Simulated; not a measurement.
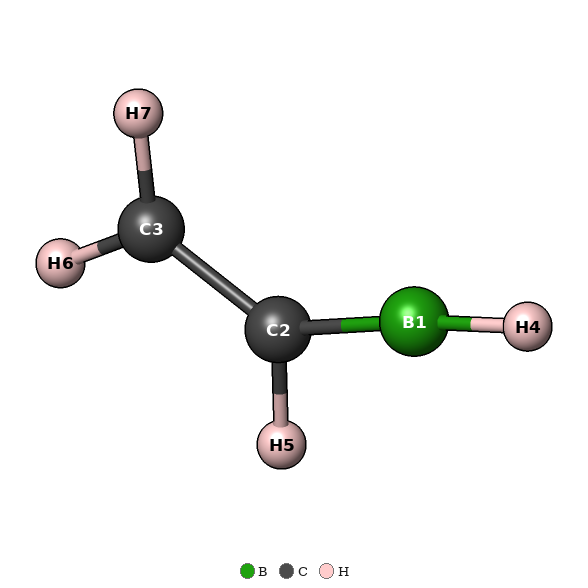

The species is neutral and a spin doublet. Computed geometry: PBE0-D4/def2-TZVP optimisation. No frequency run is at hand to confirm it as a minimum.

List the bonds and their lengths.

| bond | length (Å) |
| --- | --- |
| B1–C2 | 1.425 |
| B1–H4 | 1.174 |
| C2–C3 | 1.380 |
| C2–H5 | 1.100 |
| C3–H6 | 1.081 |
| C3–H7 | 1.082 |

The PBE0-D4/def2-TZVP run behind this (7 atoms in its input) took 16 s on 2 threads of Arm Neoverse V2. The host was shared with other jobs. The program was a development build.
